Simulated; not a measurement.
Molecular dynamics of CH5Ga (part 1 of 2)

CH5Ga, computed with RKS PBE0-D4/def2-SVP.

It belongs to a series of runs on one base structure; here: dynamics from the start. Figures and captions count atoms from 1; the log counts them from 0 in places.

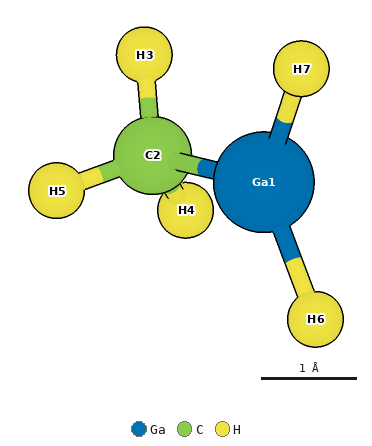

Figure 1. The structure as given in the input (ball-and-stick view, seen at a tilt; atoms are numbered from 1 in the order of the input). Sticks mark near contacts. Bond lengths as drawn: C–Ga 1.97 Å, C–H 1.10 Å and Ga–H 1.58 Å.

### Input
```yaml
crystal:
  periodic: [false, false, false]
  atoms:
    - { symbol: Ga, position_ang: [-0.007345, -0.005814, 0.002384] }
    - { symbol: C, position_ang: [-0.010131, -0.01763, 1.968554] }
    - { symbol: H, position_ang: [-0.985042, -0.30032, 2.390692] }
    - { symbol: H, position_ang: [0.764738, -0.691543, 2.365587] }
    - { symbol: H, position_ang: [0.233919, 0.99569, 2.331701] }
    - { symbol: H, position_ang: [1.358926, 0.009469, -0.783579] }
    - { symbol: H, position_ang: [-1.355064, 0.010147, -0.81384] }
basis:
  gaussian: { orbitals: def2-SVP }
hamiltonian:
  xc: pbe0
  dispersion: d4
md:
  timestep: 1.0
  n_steps: 150
  ensemble: nvt_langevin
  temperature: 400.0
  initial_velocities: maxwell_boltzmann
  seed: 458528
  friction: 0.005
```

Run as:
```bash
dft run input.yaml --threads 1 --pin off --max-ram 2048MiB --backend cpu --events-out ev --progress --plain --runs-dir out
```

### Log
```
Engine: dft, x86_64-unknown-linux-gnu
Functional definition: PBE0
  parameter a = 0.25
  parameter kappa = 0.804
  parameter beta = 0.06672455060314922
  exchange = (1 - a)*pbe_x(kappa = kappa, mu = beta*pi^2/3) + a*exact_x
  correlation = pbe_c(beta = beta)
777 factors; integrals over basis functions are off by at most 3.6e-4 eV
mean field evaluation 1: about -53475.3565 eV, gradient 4.6e1 eV
mean field evaluation 2: about -53472.6863 eV, gradient 5.5e1 eV
mean field evaluation 4: about -53480.1626 eV, gradient 9.3e-1 eV
mean field evaluation 8: about -53480.1667 eV, gradient 8.0e-3 eV
mean field -53480.16667937 eV, -1965.3598753077 hartree, gradient 2.3e-5 eV, S^2 0.000000; 0 other end points of the search recorded, 0 dependent functions left out
the calculation of the forces begins
reference -53480.16670674 eV, -1965.3598763138 hartree; 21, 21 occupied and 50, 50 virtual orbitals, 777 factors
md step     0: t =     0.00 fs  T =   342.9 K  F+E_penalty+E_count = -53480.24125652 eV  E_kin = 0.310224 eV  (23 SCF iters)
these checks for a lower state are left out or cut short: starts, cluster_reference, orbital_swaps, neighbouring_geometries, increment
777 factors; integrals over basis functions are off by at most 3.6e-4 eV
mean field evaluation 16: about -53480.1528 eV, gradient 6.0e-2 eV
mean field -53480.15276491 eV, -1965.3593639609 hartree, gradient 5.4e-5 eV, S^2 0.000000; 0 other end points of the search recorded, 0 dependent functions left out
the calculation of the forces begins
reference -53480.15279227 eV, -1965.3593649663 hartree; 21, 21 occupied and 50, 50 virtual orbitals, 777 factors
md step     1: t =     1.00 fs  T =   292.6 K  F+E_penalty+E_count = -53480.22734280 eV  E_kin = 0.264765 eV  (23 SCF iters, 3 dispersion substeps)
[... from here on the SCF iterations and repeated set-up lines of each step are left out, up to the last step ...]
md step     2: t =     2.00 fs  T =   274.0 K  F+E_penalty+E_count = -53480.19795612 eV  E_kin = 0.247926 eV  (24 SCF iters, 3 dispersion substeps)
md step     3: t =     3.00 fs  T =   245.9 K  F+E_penalty+E_count = -53480.17147754 eV  E_kin = 0.222454 eV  (24 SCF iters, 3 dispersion substeps)
md step     4: t =     4.00 fs  T =   216.8 K  F+E_penalty+E_count = -53480.15713808 eV  E_kin = 0.196134 eV  (25 SCF iters, 3 dispersion substeps)
md step     5: t =     5.00 fs  T =   221.2 K  F+E_penalty+E_count = -53480.14971788 eV  E_kin = 0.200183 eV  (24 SCF iters, 3 dispersion substeps)
md step     6: t =     6.00 fs  T =   209.5 K  F+E_penalty+E_count = -53480.14185825 eV  E_kin = 0.189555 eV  (24 SCF iters, 3 dispersion substeps)
md step     7: t =     7.00 fs  T =   196.9 K  F+E_penalty+E_count = -53480.13543946 eV  E_kin = 0.178180 eV  (23 SCF iters, 3 dispersion substeps)
md step     8: t =     8.00 fs  T =   208.2 K  F+E_penalty+E_count = -53480.13238257 eV  E_kin = 0.188354 eV  (25 SCF iters, 3 dispersion substeps)
md step     9: t =     9.00 fs  T =   208.8 K  F+E_penalty+E_count = -53480.13981037 eV  E_kin = 0.188938 eV  (23 SCF iters, 3 dispersion substeps)
md step    10: t =    10.00 fs  T =   216.6 K  F+E_penalty+E_count = -53480.14985692 eV  E_kin = 0.195978 eV  (24 SCF iters, 3 dispersion substeps)
md step    11: t =    11.00 fs  T =   199.8 K  F+E_penalty+E_count = -53480.14450634 eV  E_kin = 0.180806 eV  (24 SCF iters, 3 dispersion substeps)
md step    12: t =    12.00 fs  T =   180.8 K  F+E_penalty+E_count = -53480.12482250 eV  E_kin = 0.163575 eV  (23 SCF iters, 3 dispersion substeps)
md step    13: t =    13.00 fs  T =   141.4 K  F+E_penalty+E_count = -53480.10629475 eV  E_kin = 0.127928 eV  (24 SCF iters, 3 dispersion substeps)
md step    14: t =    14.00 fs  T =   129.2 K  F+E_penalty+E_count = -53480.10203514 eV  E_kin = 0.116883 eV  (24 SCF iters, 3 dispersion substeps)
md step    15: t =    15.00 fs  T =   144.0 K  F+E_penalty+E_count = -53480.11248265 eV  E_kin = 0.130251 eV  (23 SCF iters, 3 dispersion substeps)
md step    16: t =    16.00 fs  T =   146.1 K  F+E_penalty+E_count = -53480.12304825 eV  E_kin = 0.132219 eV  (23 SCF iters, 3 dispersion substeps)
md step    17: t =    17.00 fs  T =   170.9 K  F+E_penalty+E_count = -53480.12303295 eV  E_kin = 0.154676 eV  (24 SCF iters, 3 dispersion substeps)
md step    18: t =    18.00 fs  T =   150.2 K  F+E_penalty+E_count = -53480.11590651 eV  E_kin = 0.135928 eV  (23 SCF iters, 3 dispersion substeps)
md step    19: t =    19.00 fs  T =   147.2 K  F+E_penalty+E_count = -53480.11215652 eV  E_kin = 0.133208 eV  (24 SCF iters, 3 dispersion substeps)
md step    20: t =    20.00 fs  T =   160.9 K  F+E_penalty+E_count = -53480.12241410 eV  E_kin = 0.145629 eV  (25 SCF iters, 3 dispersion substeps)
md step    21: t =    21.00 fs  T =   177.0 K  F+E_penalty+E_count = -53480.14243019 eV  E_kin = 0.160121 eV  (23 SCF iters, 3 dispersion substeps)
md step    22: t =    22.00 fs  T =   209.8 K  F+E_penalty+E_count = -53480.16296567 eV  E_kin = 0.189860 eV  (24 SCF iters, 3 dispersion substeps)
md step    23: t =    23.00 fs  T =   243.0 K  F+E_penalty+E_count = -53480.17810537 eV  E_kin = 0.219858 eV  (23 SCF iters, 3 dispersion substeps)
md step    24: t =    24.00 fs  T =   277.5 K  F+E_penalty+E_count = -53480.18697793 eV  E_kin = 0.251050 eV  (24 SCF iters, 3 dispersion substeps)
md step    25: t =    25.00 fs  T =   253.0 K  F+E_penalty+E_count = -53480.18908182 eV  E_kin = 0.228960 eV  (23 SCF iters, 3 dispersion substeps)
md step    26: t =    26.00 fs  T =   243.7 K  F+E_penalty+E_count = -53480.18481274 eV  E_kin = 0.220497 eV  (23 SCF iters, 3 dispersion substeps)
md step    27: t =    27.00 fs  T =   249.0 K  F+E_penalty+E_count = -53480.17584868 eV  E_kin = 0.225313 eV  (22 SCF iters, 3 dispersion substeps)
md step    28: t =    28.00 fs  T =   247.2 K  F+E_penalty+E_count = -53480.16205008 eV  E_kin = 0.223652 eV  (24 SCF iters, 3 dispersion substeps)
md step    29: t =    29.00 fs  T =   221.0 K  F+E_penalty+E_count = -53480.14391845 eV  E_kin = 0.199972 eV  (24 SCF iters, 3 dispersion substeps)
md step    30: t =    30.00 fs  T =   185.7 K  F+E_penalty+E_count = -53480.13347975 eV  E_kin = 0.168054 eV  (24 SCF iters, 3 dispersion substeps)
md step    31: t =    31.00 fs  T =   202.1 K  F+E_penalty+E_count = -53480.14340257 eV  E_kin = 0.182876 eV  (23 SCF iters, 3 dispersion substeps)
md step    32: t =    32.00 fs  T =   220.0 K  F+E_penalty+E_count = -53480.16145657 eV  E_kin = 0.199086 eV  (23 SCF iters, 3 dispersion substeps)
md step    33: t =    33.00 fs  T =   212.9 K  F+E_penalty+E_count = -53480.16913534 eV  E_kin = 0.192635 eV  (23 SCF iters, 3 dispersion substeps)
md step    34: t =    34.00 fs  T =   216.6 K  F+E_penalty+E_count = -53480.16245347 eV  E_kin = 0.196013 eV  (24 SCF iters, 3 dispersion substeps)
md step    35: t =    35.00 fs  T =   179.6 K  F+E_penalty+E_count = -53480.14644904 eV  E_kin = 0.162489 eV  (24 SCF iters, 3 dispersion substeps)
md step    36: t =    36.00 fs  T =   159.7 K  F+E_penalty+E_count = -53480.12858471 eV  E_kin = 0.144507 eV  (24 SCF iters, 3 dispersion substeps)
md step    37: t =    37.00 fs  T =   141.5 K  F+E_penalty+E_count = -53480.11337888 eV  E_kin = 0.128039 eV  (23 SCF iters, 3 dispersion substeps)
md step    38: t =    38.00 fs  T =   131.6 K  F+E_penalty+E_count = -53480.10029785 eV  E_kin = 0.119034 eV  (25 SCF iters, 3 dispersion substeps)
md step    39: t =    39.00 fs  T =   130.3 K  F+E_penalty+E_count = -53480.09065888 eV  E_kin = 0.117870 eV  (24 SCF iters, 3 dispersion substeps)
md step    40: t =    40.00 fs  T =   141.1 K  F+E_penalty+E_count = -53480.09040243 eV  E_kin = 0.127648 eV  (24 SCF iters, 3 dispersion substeps)
md step    41: t =    41.00 fs  T =   153.7 K  F+E_penalty+E_count = -53480.10441699 eV  E_kin = 0.139045 eV  (23 SCF iters, 3 dispersion substeps)
md step    42: t =    42.00 fs  T =   161.4 K  F+E_penalty+E_count = -53480.12844736 eV  E_kin = 0.145994 eV  (24 SCF iters, 3 dispersion substeps)
md step    43: t =    43.00 fs  T =   168.4 K  F+E_penalty+E_count = -53480.15180479 eV  E_kin = 0.152392 eV  (23 SCF iters, 3 dispersion substeps)
md step    44: t =    44.00 fs  T =   204.4 K  F+E_penalty+E_count = -53480.17068350 eV  E_kin = 0.184968 eV  (23 SCF iters, 3 dispersion substeps)
md step    45: t =    45.00 fs  T =   232.9 K  F+E_penalty+E_count = -53480.18381011 eV  E_kin = 0.210703 eV  (24 SCF iters, 3 dispersion substeps)
md step    46: t =    46.00 fs  T =   245.3 K  F+E_penalty+E_count = -53480.18959341 eV  E_kin = 0.221927 eV  (24 SCF iters, 3 dispersion substeps)
md step    47: t =    47.00 fs  T =   225.1 K  F+E_penalty+E_count = -53480.18708492 eV  E_kin = 0.203714 eV  (23 SCF iters, 3 dispersion substeps)
md step    48: t =    48.00 fs  T =   224.5 K  F+E_penalty+E_count = -53480.17663750 eV  E_kin = 0.203149 eV  (24 SCF iters, 3 dispersion substeps)
md step    49: t =    49.00 fs  T =   211.3 K  F+E_penalty+E_count = -53480.15801866 eV  E_kin = 0.191201 eV  (23 SCF iters, 3 dispersion substeps)
md step    50: t =    50.00 fs  T =   185.3 K  F+E_penalty+E_count = -53480.13706645 eV  E_kin = 0.167643 eV  (24 SCF iters, 3 dispersion substeps)
md step    51: t =    51.00 fs  T =   149.8 K  F+E_penalty+E_count = -53480.11718407 eV  E_kin = 0.135566 eV  (25 SCF iters, 3 dispersion substeps)
md step    52: t =    52.00 fs  T =   130.3 K  F+E_penalty+E_count = -53480.10397620 eV  E_kin = 0.117931 eV  (24 SCF iters, 3 dispersion substeps)
md step    53: t =    53.00 fs  T =   130.0 K  F+E_penalty+E_count = -53480.10558294 eV  E_kin = 0.117599 eV  (24 SCF iters, 3 dispersion substeps)
md step    54: t =    54.00 fs  T =   149.0 K  F+E_penalty+E_count = -53480.11949854 eV  E_kin = 0.134781 eV  (24 SCF iters, 3 dispersion substeps)
md step    55: t =    55.00 fs  T =   176.0 K  F+E_penalty+E_count = -53480.13805720 eV  E_kin = 0.159270 eV  (23 SCF iters, 3 dispersion substeps)
md step    56: t =    56.00 fs  T =   206.0 K  F+E_penalty+E_count = -53480.15440658 eV  E_kin = 0.186408 eV  (23 SCF iters, 3 dispersion substeps)
md step    57: t =    57.00 fs  T =   189.0 K  F+E_penalty+E_count = -53480.16270620 eV  E_kin = 0.171036 eV  (23 SCF iters, 3 dispersion substeps)
md step    58: t =    58.00 fs  T =   198.7 K  F+E_penalty+E_count = -53480.16592028 eV  E_kin = 0.179791 eV  (23 SCF iters, 3 dispersion substeps)
md step    59: t =    59.00 fs  T =   206.6 K  F+E_penalty+E_count = -53480.16746127 eV  E_kin = 0.186968 eV  (23 SCF iters, 3 dispersion substeps)
md step    60: t =    60.00 fs  T =   195.1 K  F+E_penalty+E_count = -53480.16730944 eV  E_kin = 0.176531 eV  (25 SCF iters, 3 dispersion substeps)
md step    61: t =    61.00 fs  T =   190.2 K  F+E_penalty+E_count = -53480.16290981 eV  E_kin = 0.172068 eV  (24 SCF iters, 3 dispersion substeps)
md step    62: t =    62.00 fs  T =   179.2 K  F+E_penalty+E_count = -53480.15121219 eV  E_kin = 0.162099 eV  (24 SCF iters, 3 dispersion substeps)
md step    63: t =    63.00 fs  T =   162.3 K  F+E_penalty+E_count = -53480.13237575 eV  E_kin = 0.146851 eV  (24 SCF iters, 3 dispersion substeps)
md step    64: t =    64.00 fs  T =   145.0 K  F+E_penalty+E_count = -53480.11885007 eV  E_kin = 0.131240 eV  (24 SCF iters, 3 dispersion substeps)
md step    65: t =    65.00 fs  T =   137.6 K  F+E_penalty+E_count = -53480.11899948 eV  E_kin = 0.124479 eV  (26 SCF iters, 3 dispersion substeps)
md step    66: t =    66.00 fs  T =   147.9 K  F+E_penalty+E_count = -53480.12920642 eV  E_kin = 0.133858 eV  (25 SCF iters, 3 dispersion substeps)
md step    67: t =    67.00 fs  T =   146.8 K  F+E_penalty+E_count = -53480.13966078 eV  E_kin = 0.132845 eV  (25 SCF iters, 3 dispersion substeps)
md step    68: t =    68.00 fs  T =   150.1 K  F+E_penalty+E_count = -53480.14394704 eV  E_kin = 0.135854 eV  (23 SCF iters, 3 dispersion substeps)
md step    69: t =    69.00 fs  T =   165.9 K  F+E_penalty+E_count = -53480.14646822 eV  E_kin = 0.150135 eV  (23 SCF iters, 3 dispersion substeps)
md step    70: t =    70.00 fs  T =   195.8 K  F+E_penalty+E_count = -53480.15203089 eV  E_kin = 0.177181 eV  (23 SCF iters, 3 dispersion substeps)
md step    71: t =    71.00 fs  T =   205.4 K  F+E_penalty+E_count = -53480.15881095 eV  E_kin = 0.185817 eV  (24 SCF iters, 3 dispersion substeps)
md step    72: t =    72.00 fs  T =   208.6 K  F+E_penalty+E_count = -53480.15710906 eV  E_kin = 0.188754 eV  (25 SCF iters, 3 dispersion substeps)
md step    73: t =    73.00 fs  T =   196.9 K  F+E_penalty+E_count = -53480.14387426 eV  E_kin = 0.178119 eV  (23 SCF iters, 3 dispersion substeps)
md step    74: t =    74.00 fs  T =   172.3 K  F+E_penalty+E_count = -53480.12638955 eV  E_kin = 0.155859 eV  (23 SCF iters, 3 dispersion substeps)
md step    75: t =    75.00 fs  T =   153.2 K  F+E_penalty+E_count = -53480.11097492 eV  E_kin = 0.138659 eV  (23 SCF iters, 3 dispersion substeps)
md step    76: t =    76.00 fs  T =   146.7 K  F+E_penalty+E_count = -53480.10079869 eV  E_kin = 0.132708 eV  (24 SCF iters, 3 dispersion substeps)
md step    77: t =    77.00 fs  T =   146.6 K  F+E_penalty+E_count = -53480.09692297 eV  E_kin = 0.132619 eV  (24 SCF iters, 3 dispersion substeps)
md step    78: t =    78.00 fs  T =   154.9 K  F+E_penalty+E_count = -53480.10080087 eV  E_kin = 0.140154 eV  (24 SCF iters, 3 dispersion substeps)
md step    79: t =    79.00 fs  T =   169.0 K  F+E_penalty+E_count = -53480.11334198 eV  E_kin = 0.152907 eV  (23 SCF iters, 3 dispersion substeps)
md step    80: t =    80.00 fs  T =   176.6 K  F+E_penalty+E_count = -53480.13361859 eV  E_kin = 0.159762 eV  (23 SCF iters, 3 dispersion substeps)
md step    81: t =    81.00 fs  T =   189.9 K  F+E_penalty+E_count = -53480.15857088 eV  E_kin = 0.171865 eV  (23 SCF iters, 3 dispersion substeps)
md step    82: t =    82.00 fs  T =   212.7 K  F+E_penalty+E_count = -53480.18005022 eV  E_kin = 0.192479 eV  (24 SCF iters, 3 dispersion substeps)
md step    83: t =    83.00 fs  T =   222.8 K  F+E_penalty+E_count = -53480.19160658 eV  E_kin = 0.201601 eV  (23 SCF iters, 3 dispersion substeps)
md step    84: t =    84.00 fs  T =   236.4 K  F+E_penalty+E_count = -53480.18964755 eV  E_kin = 0.213908 eV  (23 SCF iters, 3 dispersion substeps)
md step    85: t =    85.00 fs  T =   221.4 K  F+E_penalty+E_count = -53480.17451417 eV  E_kin = 0.200325 eV  (24 SCF iters, 3 dispersion substeps)
md step    86: t =    86.00 fs  T =   201.8 K  F+E_penalty+E_count = -53480.15559592 eV  E_kin = 0.182615 eV  (23 SCF iters, 3 dispersion substeps)
md step    87: t =    87.00 fs  T =   196.7 K  F+E_penalty+E_count = -53480.14465412 eV  E_kin = 0.177986 eV  (23 SCF iters, 3 dispersion substeps)
md step    88: t =    88.00 fs  T =   209.9 K  F+E_penalty+E_count = -53480.14273227 eV  E_kin = 0.189943 eV  (24 SCF iters, 3 dispersion substeps)
md step    89: t =    89.00 fs  T =   211.8 K  F+E_penalty+E_count = -53480.14400743 eV  E_kin = 0.191634 eV  (24 SCF iters, 3 dispersion substeps)
md step    90: t =    90.00 fs  T =   214.4 K  F+E_penalty+E_count = -53480.14486239 eV  E_kin = 0.193990 eV  (23 SCF iters, 3 dispersion substeps)
md step    91: t =    91.00 fs  T =   204.9 K  F+E_penalty+E_count = -53480.14567397 eV  E_kin = 0.185391 eV  (23 SCF iters, 3 dispersion substeps)
md step    92: t =    92.00 fs  T =   196.8 K  F+E_penalty+E_count = -53480.14617010 eV  E_kin = 0.178076 eV  (24 SCF iters, 3 dispersion substeps)
md step    93: t =    93.00 fs  T =   207.7 K  F+E_penalty+E_count = -53480.14542163 eV  E_kin = 0.187930 eV  (24 SCF iters, 3 dispersion substeps)
md step    94: t =    94.00 fs  T =   211.8 K  F+E_penalty+E_count = -53480.14254718 eV  E_kin = 0.191639 eV  (24 SCF iters, 3 dispersion substeps)
md step    95: t =    95.00 fs  T =   211.2 K  F+E_penalty+E_count = -53480.13502814 eV  E_kin = 0.191138 eV  (23 SCF iters, 3 dispersion substeps)
md step    96: t =    96.00 fs  T =   231.8 K  F+E_penalty+E_count = -53480.12608610 eV  E_kin = 0.209706 eV  (25 SCF iters, 3 dispersion substeps)
md step    97: t =    97.00 fs  T =   208.0 K  F+E_penalty+E_count = -53480.11471042 eV  E_kin = 0.188178 eV  (25 SCF iters, 3 dispersion substeps)
md step    98: t =    98.00 fs  T =   194.4 K  F+E_penalty+E_count = -53480.09928598 eV  E_kin = 0.175930 eV  (24 SCF iters, 3 dispersion substeps)
md step    99: t =    99.00 fs  T =   198.9 K  F+E_penalty+E_count = -53480.08436047 eV  E_kin = 0.179949 eV  (25 SCF iters, 3 dispersion substeps)
md step   100: t =   100.00 fs  T =   178.7 K  F+E_penalty+E_count = -53480.07565561 eV  E_kin = 0.161668 eV  (24 SCF iters, 3 dispersion substeps)
md step   101: t =   101.00 fs  T =   177.1 K  F+E_penalty+E_count = -53480.07481353 eV  E_kin = 0.160225 eV  (24 SCF iters, 3 dispersion substeps)
md step   102: t =   102.00 fs  T =   188.8 K  F+E_penalty+E_count = -53480.07985843 eV  E_kin = 0.170801 eV  (25 SCF iters, 3 dispersion substeps)
md step   103: t =   103.00 fs  T =   195.3 K  F+E_penalty+E_count = -53480.08886578 eV  E_kin = 0.176714 eV  (23 SCF iters, 3 dispersion substeps)
md step   104: t =   104.00 fs  T =   203.0 K  F+E_penalty+E_count = -53480.10278668 eV  E_kin = 0.183702 eV  (24 SCF iters, 3 dispersion substeps)
md step   105: t =   105.00 fs  T =   207.6 K  F+E_penalty+E_count = -53480.11831222 eV  E_kin = 0.187830 eV  (23 SCF iters, 3 dispersion substeps)
md step   106: t =   106.00 fs  T =   214.1 K  F+E_penalty+E_count = -53480.13282825 eV  E_kin = 0.193714 eV  (24 SCF iters, 3 dispersion substeps)
md step   107: t =   107.00 fs  T =   247.3 K  F+E_penalty+E_count = -53480.14381976 eV  E_kin = 0.223719 eV  (23 SCF iters, 3 dispersion substeps)
md step   108: t =   108.00 fs  T =   238.7 K  F+E_penalty+E_count = -53480.14323171 eV  E_kin = 0.216007 eV  (24 SCF iters, 3 dispersion substeps)
md step   109: t =   109.00 fs  T =   238.3 K  F+E_penalty+E_count = -53480.12354198 eV  E_kin = 0.215640 eV  (23 SCF iters, 3 dispersion substeps)
md step   110: t =   110.00 fs  T =   218.0 K  F+E_penalty+E_count = -53480.08891933 eV  E_kin = 0.197265 eV  (23 SCF iters, 3 dispersion substeps)
md step   111: t =   111.00 fs  T =   192.0 K  F+E_penalty+E_count = -53480.05305333 eV  E_kin = 0.173741 eV  (23 SCF iters, 3 dispersion substeps)
md step   112: t =   112.00 fs  T =   153.8 K  F+E_penalty+E_count = -53480.02937723 eV  E_kin = 0.139196 eV  (23 SCF iters, 3 dispersion substeps)
md step   113: t =   113.00 fs  T =   141.9 K  F+E_penalty+E_count = -53480.02939070 eV  E_kin = 0.128369 eV  (23 SCF iters, 3 dispersion substeps)
md step   114: t =   114.00 fs  T =   197.0 K  F+E_penalty+E_count = -53480.05046374 eV  E_kin = 0.178282 eV  (24 SCF iters, 3 dispersion substeps)
md step   115: t =   115.00 fs  T =   202.5 K  F+E_penalty+E_count = -53480.07224834 eV  E_kin = 0.183209 eV  (25 SCF iters, 3 dispersion substeps)
md step   116: t =   116.00 fs  T =   206.9 K  F+E_penalty+E_count = -53480.08239584 eV  E_kin = 0.187197 eV  (24 SCF iters, 3 dispersion substeps)
md step   117: t =   117.00 fs  T =   204.6 K  F+E_penalty+E_count = -53480.08814183 eV  E_kin = 0.185092 eV  (24 SCF iters, 3 dispersion substeps)
md step   118: t =   118.00 fs  T =   223.7 K  F+E_penalty+E_count = -53480.09075230 eV  E_kin = 0.202400 eV  (25 SCF iters, 3 dispersion substeps)
```

Run time: the PBE0-D4/def2-SVP dynamics run behind this (7 atoms in its input) needed 4.5 min on one thread of AMD EPYC 7B13 (Zen 3), with a peak memory of 0.15 GiB. The host was shared, and the program was a development build.
